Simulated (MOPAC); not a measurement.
# CH7BClNSi: energy and gradient calculation

System: CH7BClNSi, SMILES C[SiH](N)BCl.
Method: PM7, closed shell, dispersion built in (MOPAC 23.2.5).

The geometry: force field.

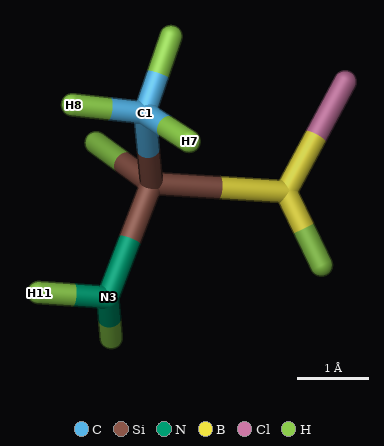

**Figure 1.** The structure as given in the input (stick view, seen at a tilt; atoms are numbered from 1 in the order of the input).

Input (job.mop)
```
PM7 1SCF DISP GRADIENTS BONDS AUX(PRECISION=9) THREADS=1
CH7BClNSi, PM7

C -1.263100 1 0.895400 1 0.028300 1
Si 0.018000 1 -0.337600 1 -0.270500 1
N -0.071200 1 -1.561900 1 1.015500 1
B 1.830800 1 0.543200 1 -0.266000 1
Cl 2.128600 1 1.851200 1 -1.504700 1
H -1.275400 1 1.716800 1 -0.791600 1
H -1.122000 1 1.434900 1 1.001100 1
H -2.265100 1 0.461100 1 0.005300 1
H -0.190600 1 -0.966900 1 -1.528800 1
H 0.677000 1 -2.287300 1 0.815400 1
H -0.982000 1 -2.026600 1 0.983100 1
H 2.591900 1 0.222500 1 0.546800 1
```

Run on 1 thread of Arm Neoverse N1, 98 GiB of memory available, shared host.

Run as:
```bash
mopac job.mop
```

The program's output
```
MOPAC v23.2.5
PM7 CALCULATION RESULTS

 *  PM7        - The PM7 Hamiltonian to be used
 *  1SCF       - DO 1 SCF AND THEN STOP
 *  THREADS=1  - MULTI-THREADING NOT USED
 *  AUX        - OUTPUT AUXILIARY INFORMATION
 *  GRADIENTS  - ALL GRADIENTS TO BE PRINTED
 *  DISP       - PRINT DISPERSION AND HYDROGEN BOND ENERGIES
 *  BONDS      - FINAL BOND-ORDER MATRIX TO BE PRINTED
PM7 1SCF DISP GRADIENTS BONDS AUX(PRECISION=9) THREADS=1
 CH7BClNSi, PM7

   ATOM   CHEMICAL          X               Y               Z
  NUMBER   SYMBOL      (ANGSTROMS)     (ANGSTROMS)     (ANGSTROMS)

     1       C         -1.26310000  *   0.89540000  *   0.02830000  *
     2      Si          0.01800000  *  -0.33760000  *  -0.27050000  *
     3       N         -0.07120000  *  -1.56190000  *   1.01550000  *
     4       B          1.83080000  *   0.54320000  *  -0.26600000  *
     5      Cl          2.12860000  *   1.85120000  *  -1.50470000  *
     6       H         -1.27540000  *   1.71680000  *  -0.79160000  *
     7       H         -1.12200000  *   1.43490000  *   1.00110000  *
     8       H         -2.26510000  *   0.46110000  *   0.00530000  *
     9       H         -0.19060000  *  -0.96690000  *  -1.52880000  *
    10       H          0.67700000  *  -2.28730000  *   0.81540000  *
    11       H         -0.98200000  *  -2.02660000  *   0.98310000  *
    12       H          2.59190000  *   0.22250000  *   0.54680000  *

          CARTESIAN COORDINATES

    NO.       ATOM           X           Y           Z

     1         C         -1.2631      0.8954      0.0283
     2        Si          0.0180     -0.3376     -0.2705
     3         N         -0.0712     -1.5619      1.0155
     4         B          1.8308      0.5432     -0.2660
     5        Cl          2.1286      1.8512     -1.5047
     6         H         -1.2754      1.7168     -0.7916
     7         H         -1.1220      1.4349      1.0011
     8         H         -2.2651      0.4611      0.0053
     9         H         -0.1906     -0.9669     -1.5288
    10         H          0.6770     -2.2873      0.8154
    11         H         -0.9820     -2.0266      0.9831
    12         H          2.5919      0.2225      0.5468

           Empirical Formula: C H7 N Si B Cl  =    12 atoms

      MOLECULAR POINT GROUP   :   C1

      RHF CALCULATION, NO. OF DOUBLY OCCUPIED LEVELS = 15

 -------------------------------------------------------------------------------
 PM7 1SCF DISP GRADIENTS BONDS AUX(PRECISION=9) THREADS=1
 CH7BClNSi, PM7

     1SCF WAS SPECIFIED, SO BFGS WAS NOT USED
     SCF FIELD WAS ACHIEVED

                              PM7 CALCULATION

          FINAL HEAT OF FORMATION =        -35.48188 KCAL/MOL =    -148.45618 KJ/MOL

          TOTAL ENERGY            =     -19126.29598 KCAL/MOL = ELECTRONIC ENERGY + CORE-CORE REPULSION
          ENERGY OF ATOMS         =      19091.75297 KCAL/MOL
                              SUM =        -34.54301 KCAL/MOL
          DISPERSION ENERGY       =         -0.93887 KCAL/MOL
                              SUM =        -35.48188 KCAL/MOL = FINAL HEAT OF FORMATION

          TOTAL ENERGY            =       -829.39469 EV
          ELECTRONIC ENERGY       =      -2692.92042 EV
          CORE-CORE REPULSION     =       1863.52573 EV
          COSMO AREA              =        144.52 SQUARE ANGSTROMS
          COSMO VOLUME            =        139.03 CUBIC ANGSTROMS

          GRADIENT NORM           =         99.85838          =       28.82663 PER ATOM
          IONIZATION POTENTIAL    =          9.870007 EV
          HOMO LUMO ENERGIES (EV) =         -9.870 -1.166
          NO. OF FILLED LEVELS    =         15
          MOLECULAR WEIGHT        =        107.4215         POINT GROUP:  C1

          MOLECULAR DIMENSIONS (Angstroms)

            Atom       Atom       Distance
            H    11   Cl     5     5.55898
            H     6    H    12     4.32517
            H     7    H     9     3.50106

          SCF CALCULATIONS        =          1

          WALL-CLOCK TIME         =      0.020 SECONDS
          COMPUTATION TIME        =      0.020 SECONDS

          LARGEST ATOMIC GRADIENTS

          Atom     Label                     Cartesian Gradients           Cartesian Coordinates       |Gradient|
                                           X          Y          Z        X          Y          Z

             4       B                  10.210    -32.597     38.594    1.83080    0.54320   -0.26600     51.539
             5      Cl                   5.802     32.783    -32.086    2.12860    1.85120   -1.50470     46.237
             1       C                   2.728    -39.997     15.772   -1.26310    0.89540    0.02830     43.081
             3       N                 -16.622     23.439      8.178   -0.07120   -1.56190    1.01550     29.875
             6       H                  -0.621     16.491    -18.371   -1.27540    1.71680   -0.79160     24.695
            10       H                  16.300     -5.289    -15.273    0.67700   -2.28730    0.81540     22.955
             2      Si                 -17.284    -13.961     -0.871    0.01800   -0.33760   -0.27050     22.235
             9       H                   0.134      4.776     18.595   -0.19060   -0.96690   -1.52880     19.199
            12       H                 -10.506      1.256     -6.593    2.59190    0.22250    0.54680     12.467
            11       H                  -1.175      5.890     -9.614   -0.98200   -2.02660    0.98310     11.336

       FINAL  POINT  AND  DERIVATIVES

   PARAMETER     ATOM    TYPE            VALUE        GRADIENT
      1          1  C    CARTESIAN X    -1.263100      2.727562  KCAL/ANGSTROM
      2          1  C    CARTESIAN Y     0.895400    -39.996571  KCAL/ANGSTROM
      3          1  C    CARTESIAN Z     0.028300     15.772341  KCAL/ANGSTROM
      4          2 Si    CARTESIAN X     0.018000    -17.284495  KCAL/ANGSTROM
      5          2 Si    CARTESIAN Y    -0.337600    -13.960729  KCAL/ANGSTROM
      6          2 Si    CARTESIAN Z    -0.270500     -0.870798  KCAL/ANGSTROM
      7          3  N    CARTESIAN X    -0.071200    -16.621779  KCAL/ANGSTROM
      8          3  N    CARTESIAN Y    -1.561900     23.438514  KCAL/ANGSTROM
      9          3  N    CARTESIAN Z     1.015500      8.177822  KCAL/ANGSTROM
     10          4  B    CARTESIAN X     1.830800     10.209899  KCAL/ANGSTROM
     11          4  B    CARTESIAN Y     0.543200    -32.596732  KCAL/ANGSTROM
     12          4  B    CARTESIAN Z    -0.266000     38.594424  KCAL/ANGSTROM
     13          5 Cl    CARTESIAN X     2.128600      5.802161  KCAL/ANGSTROM
     14          5 Cl    CARTESIAN Y     1.851200     32.783029  KCAL/ANGSTROM
     15          5 Cl    CARTESIAN Z    -1.504700    -32.085904  KCAL/ANGSTROM
     16          6  H    CARTESIAN X    -1.275400     -0.621083  KCAL/ANGSTROM
     17          6  H    CARTESIAN Y     1.716800     16.491423  KCAL/ANGSTROM
     18          6  H    CARTESIAN Z    -0.791600    -18.371175  KCAL/ANGSTROM
     19          7  H    CARTESIAN X    -1.122000      2.780823  KCAL/ANGSTROM
     20          7  H    CARTESIAN Y     1.434900      4.906522  KCAL/ANGSTROM
     21          7  H    CARTESIAN Z     1.001100      5.233466  KCAL/ANGSTROM
     22          8  H    CARTESIAN X    -2.265100      8.253973  KCAL/ANGSTROM
     23          8  H    CARTESIAN Y     0.461100      2.301300  KCAL/ANGSTROM
     24          8  H    CARTESIAN Z     0.005300     -3.564655  KCAL/ANGSTROM
     25          9  H    CARTESIAN X    -0.190600      0.134420  KCAL/ANGSTROM
     26          9  H    CARTESIAN Y    -0.966900      4.776153  KCAL/ANGSTROM
     27          9  H    CARTESIAN Z    -1.528800     18.594643  KCAL/ANGSTROM
     28         10  H    CARTESIAN X     0.677000     16.299563  KCAL/ANGSTROM
     29         10  H    CARTESIAN Y    -2.287300     -5.288997  KCAL/ANGSTROM
     30         10  H    CARTESIAN Z     0.815400    -15.273309  KCAL/ANGSTROM
     31         11  H    CARTESIAN X    -0.982000     -1.175386  KCAL/ANGSTROM
     32         11  H    CARTESIAN Y    -2.026600      5.890266  KCAL/ANGSTROM
     33         11  H    CARTESIAN Z     0.983100     -9.613732  KCAL/ANGSTROM
     34         12  H    CARTESIAN X     2.591900    -10.505659  KCAL/ANGSTROM
     35         12  H    CARTESIAN Y     0.222500      1.255819  KCAL/ANGSTROM
     36         12  H    CARTESIAN Z     0.546800     -6.593126  KCAL/ANGSTROM

   ATOM   CHEMICAL          X               Y               Z
  NUMBER   SYMBOL      (ANGSTROMS)     (ANGSTROMS)     (ANGSTROMS)

     1       C         -1.26310000  *   0.89540000  *   0.02830000  *
     2      Si          0.01800000  *  -0.33760000  *  -0.27050000  *
     3       N         -0.07120000  *  -1.56190000  *   1.01550000  *
     4       B          1.83080000  *   0.54320000  *  -0.26600000  *
     5      Cl          2.12860000  *   1.85120000  *  -1.50470000  *
     6       H         -1.27540000  *   1.71680000  *  -0.79160000  *
     7       H         -1.12200000  *   1.43490000  *   1.00110000  *
     8       H         -2.26510000  *   0.46110000  *   0.00530000  *
     9       H         -0.19060000  *  -0.96690000  *  -1.52880000  *
    10       H          0.67700000  *  -2.28730000  *   0.81540000  *
    11       H         -0.98200000  *  -2.02660000  *   0.98310000  *
    12       H          2.59190000  *   0.22250000  *   0.54680000  *

                             CARTESIAN COORDINATES

   1    C       -1.263100000     0.895400000     0.028300000
   2   Si        0.018000000    -0.337600000    -0.270500000
   3    N       -0.071200000    -1.561900000     1.015500000
   4    B        1.830800000     0.543200000    -0.266000000
   5   Cl        2.128600000     1.851200000    -1.504700000
   6    H       -1.275400000     1.716800000    -0.791600000
   7    H       -1.122000000     1.434900000     1.001100000
   8    H       -2.265100000     0.461100000     0.005300000
   9    H       -0.190600000    -0.966900000    -1.528800000
  10    H        0.677000000    -2.287300000     0.815400000
  11    H       -0.982000000    -2.026600000     0.983100000
  12    H        2.591900000     0.222500000     0.546800000

           Empirical Formula: C H7 N Si B Cl  =    12 atoms

      MOLECULAR POINT GROUP   :   C1

                  EIGENVALUES
 -35.12708 -25.50782 -25.13690 -16.88184 -16.20430 -14.95059 -14.58926 -14.20631
 -13.22781 -13.07574 -12.19745 -11.89050 -11.59709 -10.37741  -9.87001  -1.16624
   0.13169   1.00180   1.41530   2.31859   4.61086   5.02449   5.24713   5.61766
   6.54598   6.63783   7.81862  22.05980  22.25991  22.51805  23.11844  23.52361
  70.46001  70.52506  70.68493  71.06027  71.07247

              NET ATOMIC CHARGES AND DIPOLE CONTRIBUTIONS

  ATOM NO.   TYPE          CHARGE      No. of ELECS.   s-Pop       p-Pop       d-Pop
    1          C          -0.572805        4.5728     1.04598     3.52682
    2         Si           0.144001        3.8560     0.82735     2.81045     0.21820
    3          N          -0.691551        5.6916     1.64809     4.04346
    4          B           0.208514        2.7915     0.80035     1.99114
    5         Cl          -0.242133        7.2421     1.98914     5.25108     0.00192
    6          H           0.180103        0.8199     0.81990
    7          H           0.178908        0.8211     0.82109
    8          H           0.169157        0.8308     0.83084
    9          H           0.049574        0.9504     0.95043
   10          H           0.257273        0.7427     0.74273
   11          H           0.258820        0.7412     0.74118
   12          H           0.060138        0.9399     0.93986
 DIPOLE           X         Y         Z       TOTAL
 POINT-CHG.    -0.507    -1.537     0.049     1.619
 HYBRID        -0.469    -0.154    -0.181     0.526
 SUM           -0.976    -1.691    -0.132     1.957

          ATOMIC ORBITAL ELECTRON POPULATIONS

     Atom    s        px        py        pz      x^2-y^2     xz        z^2       yz        xy
    1  C   1.04598   1.16997   1.17669   1.18017
    2 Si   0.82735   1.01231   0.90486   0.89328   0.03976   0.02218   0.05595   0.05432   0.04599
    3  N   1.64809   1.19151   1.30749   1.54446
    4  B   0.80035   0.96935   0.45392   0.56787
    5 Cl   1.98914   1.96071   1.62556   1.66481   0.00029   0.00024   0.00020   0.00078   0.00042
    6  H   0.81990
    7  H   0.82109
    8  H   0.83084
    9  H   0.95043
   10  H   0.74273
   11  H   0.74118
   12  H   0.93986

          BONDING CONTRIBUTION OF EACH M.O.

  1.3316  0.8736  1.4206  1.9952  1.9959  1.8700  1.8620  1.8823  1.7934  1.7110
  1.7617  0.9405  0.4485  0.9850  1.0714 -0.4456 -1.9323 -1.8981 -1.7877 -1.8779
 -1.9180 -1.8710 -1.9271 -1.9341 -1.8313 -1.8679 -1.7982 -0.0999 -0.1084 -0.1610
 -0.2236 -0.2553 -0.0028 -0.0002 -0.0019 -0.0003 -0.0003

            (VALENCIES)   BOND ORDERS

     1  C     (3.905)     2 Si 1.046     8  H 0.941     7  H 0.939     6  H 0.938     3  N 0.014     4  B 0.013

     2 Si     (4.208)     3  N 1.063     1  C 1.046     4  B 0.979     9  H 0.969    11  H 0.023    10  H 0.022
                          7  H 0.022     8  H 0.022    12  H 0.022     6  H 0.021     5 Cl 0.020

     3  N     (2.915)     2 Si 1.063    10  H 0.902    11  H 0.901     1  C 0.014     4  B 0.014     9  H 0.013

     4  B     (3.052)     5 Cl 1.062     2 Si 0.979    12  H 0.968     3  N 0.014     1  C 0.013

     5 Cl     (1.094)     4  B 1.062     2 Si 0.020

     6  H     (0.968)     1  C 0.938     2 Si 0.021

     7  H     (0.968)     1  C 0.939     2 Si 0.022

     8  H     (0.971)     1  C 0.941     2 Si 0.022

     9  H     (0.998)     2 Si 0.969     3  N 0.013

    10  H     (0.934)     3  N 0.902     2 Si 0.022

    11  H     (0.933)     3  N 0.901     2 Si 0.023

    12  H     (0.996)     4  B 0.968     2 Si 0.022

 *                    *
 * JOB ENDED NORMALLY *
 *                    *

 TOTAL JOB TIME:             0.03 SECONDS

 == MOPAC DONE ==
```

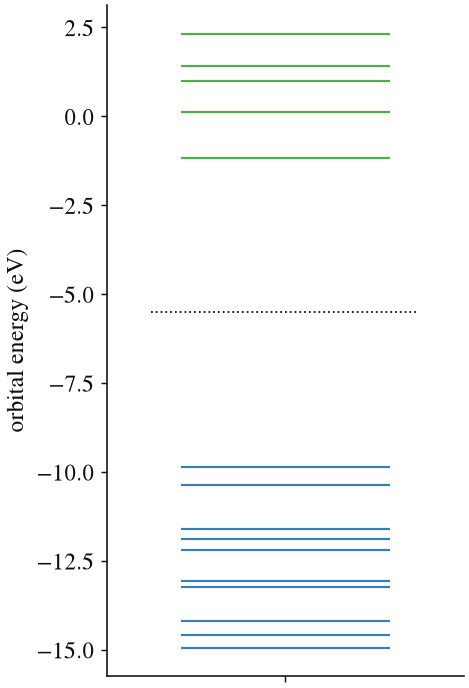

**Figure 2.** Orbital energies near the frontier; the dotted line parts filled from empty levels, and levels within 0.02 eV of each other stand side by side. Highest filled −9.87 eV, lowest empty −1.17 eV, 8.70 eV apart.

Summary

- outcome: converged
- total energy: −30.479693 hartree
- dispersion energy: −0.001496 hartree
- heat of formation: −35.48 kcal/mol
- basis functions: 37
- largest force: 2.235 eV/Å
- HOMO: −9.87 eV
- LUMO: −1.17 eV
- dipole moment: 1.96 D
- peak memory: 0.12 GiB

Notes

MOPAC's energies along a path are heats of formation.
